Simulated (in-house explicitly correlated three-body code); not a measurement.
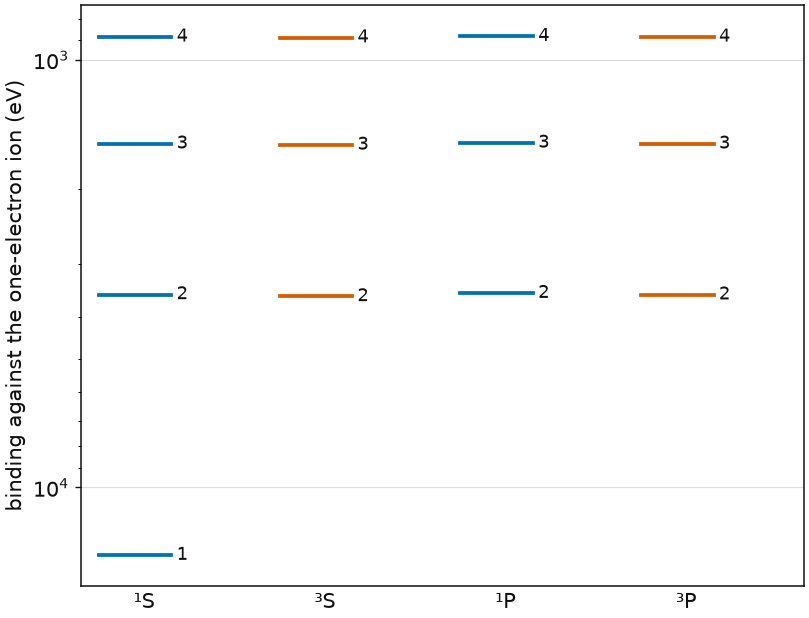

Two electrons around a point charge Z = 33.185. Computed variationally in 260 exponentially correlated functions with an in-house code, non-relativistic, converged to about 10⁻⁸ of the energy. The plot shows the bound S and P states that converged, by term and principal number n, on a logarithmic scale of binding.

**How do singlets and triplets lie?**

The ground state is bound by 14.42 keV. The n = 2 states drawn run, from the deepest, 2 ³S (3577 eV), 2 ³P (3544 eV), 2 ¹S (3540 eV), 2 ¹P (3515 eV). Exchange puts 2 ³S below 2 ¹S by 37.8 eV and 2 ³P below 2 ¹P by 28.6 eV. Quantum defects n − (Z − 1)/√(2 E(binding)): 2 ³S 0.015, 2 ³P 0.006, 2 ¹S 0.005, 2 ¹P −0.002.

Timing: the run behind this took 68 s (wall time) on one thread of Arm Neoverse N1. The host was shared with other jobs, which can slow a run.
